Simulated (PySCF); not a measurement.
**C$_{4}$H$_{12}$Sn (SMILES [CH3][Sn]([CH3])([CH3])[CH3]): density, localisation and related maps**

The calculation's input:

```
{"job": {"kind": "hnmr", "xc": "PBE0", "basis": {"default": "pcJ-2", "Sn": "dyall-v3z"}, "rel": "so"}, "charge": 0, "multiplicity": 1}
Sn    -0.004070     0.000567     0.002769
C     -0.000275    -0.025652     2.159540
H     -1.026279     0.055828     2.547507
H      0.587981     0.816889     2.551536
H      0.439615    -0.962784     2.530685
C      2.030240     0.010061    -0.713172
H      2.050412    -0.074458    -1.809634
H      2.591032    -0.835315    -0.288135
H      2.535609     0.943785    -0.425925
C     -1.020525     1.769721    -0.695613
H     -0.931602     1.857575    -1.788251
H     -0.583182     2.667613    -0.234996
H     -2.088231     1.728065    -0.434912
C     -1.016411    -1.754257    -0.737472
H     -2.021405    -1.829427    -0.297215
H     -0.452768    -2.661346    -0.474990
H     -1.118681    -1.707435    -1.831483
```

Run with:

```sh
OMP_NUM_THREADS=4 python heavy_run.py task.json out
```

Geometry: PBE0-D3(BJ)/def2-SVP.

These are results of PBE0/pcJ-2 Sn:dyall-v3z, SCF density, gas phase, X2C (PySCF), not measurements.

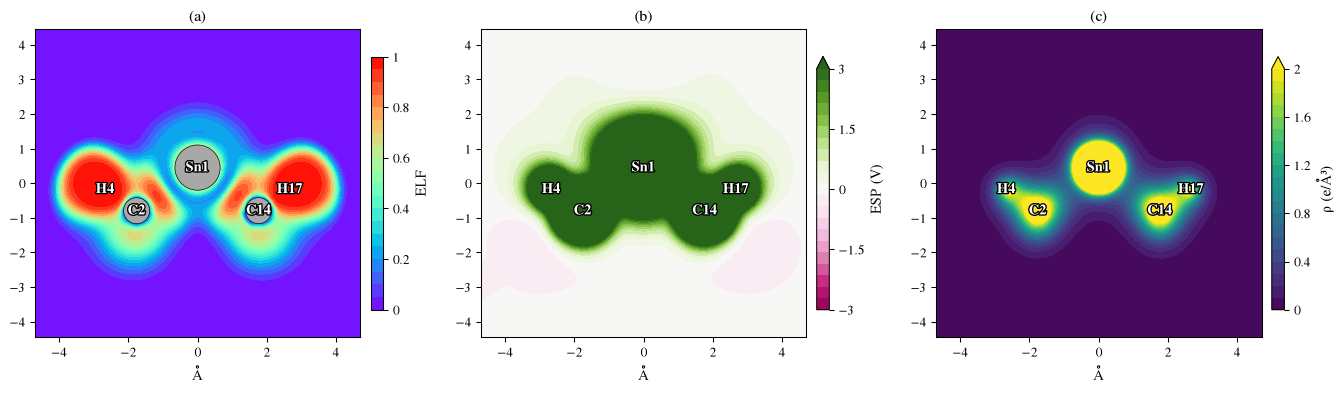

Figure 1. (a) ELF; (b) electrostatic potential; (c) total electron density on the plane of atoms C2, Sn1 and C14. Grey discs cover the atomic cores in the ELF map.

**Interpret the plot.**

- Atoms in the plane: Sn, C and H.
- C–Sn (2.16 Å): ρ at the midpoint is about 0.69 e/Å³; the ELF peaks at about 0.90 in the valence shell of C, 0.7 Å from its nucleus, and drops to about 0.20 between the two atoms.
- C–H (1.10 Å): the density is about 1.9 e/Å³ at the midpoint; the ELF climbs to about 1 towards the hydrogen, as it does in any bond to H: a covalent bond by its length.
- Outside the dense part of the molecule the potential is most negative (−0.4 V) near C2, C6, C10 and C14.

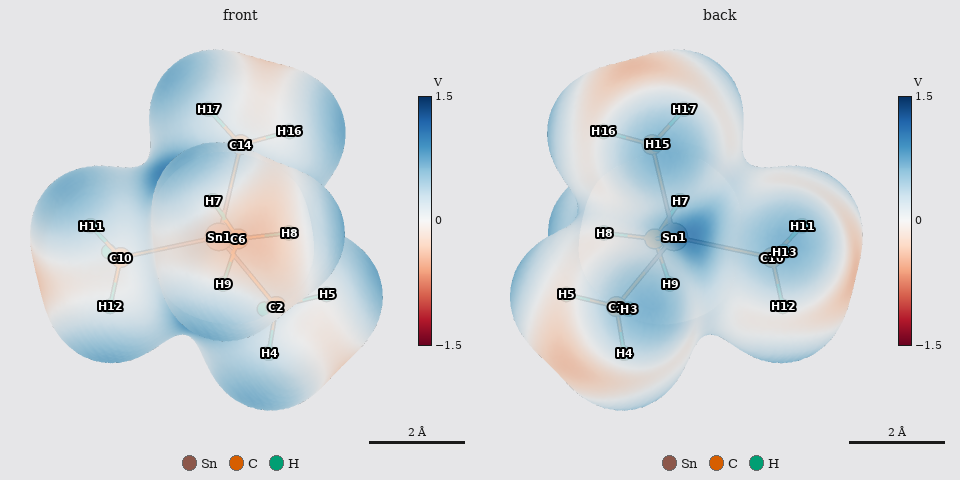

Figure 2. The molecular electrostatic potential painted on the density surface at 0.002 e/bohr³, seen at a tilt and from behind; red is negative and blue positive.

**Which sites attract a positive test charge, and which a negative one?**

A positive charge is drawn to the negative regions and a negative charge to the positive ones. The most negative region (about −0.4 V) lies over C2, C6, C10 and C14, the most positive (about +1.0 V) over Sn1.

Run time: the PBE0/pcJ-2 Sn:dyall-v3z NMR shielding run behind this (17 atoms in its input) took 12 min (wall time) on 4 threads of Intel Xeon Platinum 8259CL, with a peak memory of 5.2 GiB. The host was shared with other jobs.
